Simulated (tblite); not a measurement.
# Energy and gradient calculation of NbNH$_{2}$ClOF

System: NbNH$_{2}$ClOF.
Method: GFN2-xTB, R-SCC (tblite 0.8.0).

The geometry comes from this level: GFN2-xTB.

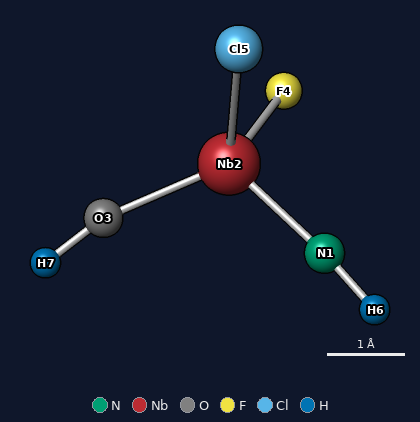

*The input geometry (ball-and-stick view, seen on its broad side; atoms are numbered from 1 in the order of the input). Sticks mark near contacts.*

Bond lengths as drawn: Cl–Nb 2.22 Å, F–Nb 1.86 Å, H–N 1.02 Å, H–O 0.96 Å, Nb–O 1.79 Å and N–Nb 1.77 Å.

**The input (run.py)**
```python
"""GFN2-xTB energy and gradient"""
import json
import numpy as np
from tblite.interface import Calculator
from tblite.interface import symbols_to_numbers

symbols = list(map(str, np.loadtxt("start.xyz", skiprows=2, usecols=0, dtype=str, ndmin=1)))
numbers = np.array(symbols_to_numbers(symbols))
positions = np.loadtxt("start.xyz", skiprows=2, usecols=(1, 2, 3), ndmin=2) / 0.52917721

xtb = Calculator("GFN2-xTB", numbers, positions, charge=0, uhf=0)
xtb.set("guess", 2)  # eeqbc
res = xtb.singlepoint()

print(f"E(total): {res.get('energy') * 627.5095:.8f} kcal/mol")
eps = np.atleast_2d(res.get("orbital-energies")) * 27.211386
occ = np.atleast_2d(res.get("orbital-occupations"))
filled = occ.sum(axis=0) if eps.shape[0] == 1 else occ[0]
homo = np.nonzero(filled > 0.5)[0].max()
print("  MO   occupation   energy/eV")
for i in range(max(0, homo - 4), min(eps.shape[1], homo + 5)):
    print(f"{i + 1:4d} {filled[i]:10.4f} {eps[0, i]:12.4f}")
mu = res.get("dipole") * 2.541746
print(f"|mu|: {np.linalg.norm(mu):.4f} D, components " + " ".join(f"{c:.4f}" for c in mu))
q = res.get("charges")
g = res.get("gradient")
print("atom     charge      dE/dx        dE/dy        dE/dz   (Eh/bohr)")
for i, s in enumerate(symbols):
    print(f"{s:<2}{i + 1:<3} {q[i]:9.4f} {g[i, 0]:12.7f} {g[i, 1]:12.7f} {g[i, 2]:12.7f}")
print(f"gradient norm {np.linalg.norm(g):.6f} Eh/bohr")
out = {k: np.asarray(res.get(k)).tolist() for k in ("energy", "gradient", "charges", "dipole", "orbital-energies", "orbital-occupations")}
out.update(symbols=symbols, positions=(positions * 0.529177210903).tolist())
json.dump(out, open("results.json", "w"))
```

**File start.xyz**
```
7
start geometry
N     -0.839100     1.257190    -0.015720
Nb     0.216250    -0.118780     0.332510
O      0.036040    -1.459320    -0.845680
F      0.072200    -0.369630     2.171040
Cl     2.257760     0.750310     0.175550
H     -1.484320     1.998790    -0.281390
H     -0.258840    -2.058560    -1.536310
```

Run on 1 thread of Intel Xeon @ 2.50GHz (Skylake/Cascade Lake), 189 GiB of memory available, shared host.

Launch command:
```bash
python run.py
```

**Output**
```
------------------------------------------------------------
  cycle        total energy    energy error   density error
------------------------------------------------------------
      1     -7.322993738265  -7.4069567E+00   9.3999289E-01
      2     -9.614340101046  -2.2913464E+00   8.5208509E-01
      3     -14.62169266022  -5.0073526E+00   5.7425808E-01
      4     -18.74941771659  -4.1277251E+00   3.5224205E-01
      5     -19.12899163045  -3.7957391E-01   3.7153810E-01
      6     -18.82867869988   3.0031293E-01   3.9627510E-01
      7     -8.134879428723   1.0693799E+01   7.9465531E-01
      8     -17.53074409393  -9.3958647E+00   4.9216690E-01
      9     -17.16399074063   3.6675335E-01   3.6117838E-01
     10     -18.68339707203  -1.5194063E+00   2.1080643E-01
     11     -19.11645009137  -4.3305302E-01   1.8305924E-01
     12     -18.12675310876   9.8969698E-01   2.8739947E-01
     13     -18.49419075489  -3.6743765E-01   2.3380235E-01
     14     -18.42494304303   6.9247712E-02   2.4461544E-01
     15     -18.55325736288  -1.2831432E-01   2.2528240E-01
     16     -19.15513620337  -6.0187884E-01   8.3604879E-02
     17     -19.13575398615   1.9382217E-02   9.2821053E-02
     18     -19.25280951078  -1.1705552E-01   1.8074524E-02
     19     -19.25718460661  -4.3750958E-03   9.7240288E-03
     20     -19.25790700491  -7.2239829E-04   1.5824818E-02
     21     -19.25828109502  -3.7409011E-04   7.5053998E-03
     22     -19.25778893071   4.9216432E-04   8.3356314E-03
     23     -19.25823675503  -4.4782433E-04   3.2754091E-03
     24     -19.25829929779  -6.2542754E-05   2.1754736E-03
     25     -19.25831883020  -1.9532410E-05   5.4326444E-04
     26     -19.25831825312   5.7707726E-07   5.3519616E-04
     27     -19.25831965968  -1.4065611E-06   2.1309759E-04
     28     -19.25831998265  -3.2296766E-07   1.0846554E-04
     29     -19.25832000389  -2.1243196E-08   1.1647904E-04
     30     -19.25832006857  -6.4681409E-08   4.0127857E-05
     31     -19.25832007311  -4.5407624E-09   2.1496190E-05
     32     -19.25832007323  -1.2092727E-10   1.3838676E-05
------------------------------------------------------------

 total:                                   0.030 sec
E(total): -12084.77880000 kcal/mol
  MO   occupation   energy/eV
  12     2.0000     -12.7492
  13     2.0000     -12.7024
  14     2.0000     -12.5286
  15     2.0000     -11.6812
  16     2.0000     -11.5420
  17     0.0000      -8.4739
  18     0.0000      -7.7635
  19     0.0000      -6.8784
  20     0.0000      -6.2312
|mu|: 3.7852 D, components 0.2524 -2.8245 -2.5073
atom     charge      dE/dx        dE/dy        dE/dz   (Eh/bohr)
N 1     -0.2685    0.0000835   -0.0000112   -0.0000053
Nb2      0.4135   -0.0003673   -0.0002131    0.0000092
O 3     -0.4094    0.0002915    0.0003635    0.0005032
F 4     -0.2647    0.0000791    0.0000378   -0.0003037
Cl5     -0.0456   -0.0000041    0.0000241    0.0000033
H 6      0.2413    0.0000482    0.0000233    0.0000612
H 7      0.3335   -0.0001310   -0.0002245   -0.0002680
gradient norm 0.000951 Eh/bohr
```

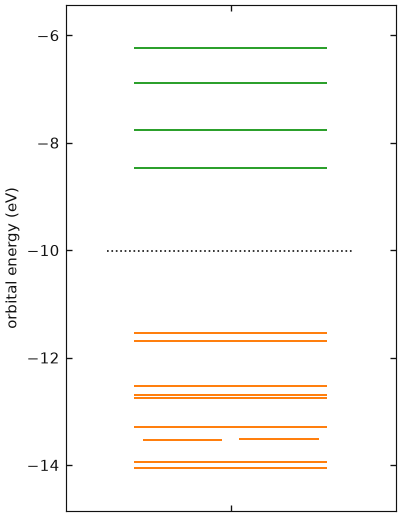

*Orbital energies near the frontier; the dotted line parts filled from empty levels, and levels within 0.02 eV of each other stand side by side.*

Highest filled −11.54 eV, lowest empty −8.47 eV, 3.07 eV apart.

**Results in brief**

```tsv
quantity	value
outcome	converged
total energy	−19.258320 hartree
basis functions	32
largest force	0.035 eV/Å
HOMO	−11.54 eV
LUMO	−8.47 eV
dipole moment	3.79 D
peak memory	0.067 GiB
```

**Remarks**

Settings chosen away from the usual ones: guess.

Cost: the tblite run behind this (7 atoms in its input) needed 0.38 s on one thread of Intel Xeon at 2.5 GHz (Skylake/Cascade Lake). The machine was shared, so the time is rough.
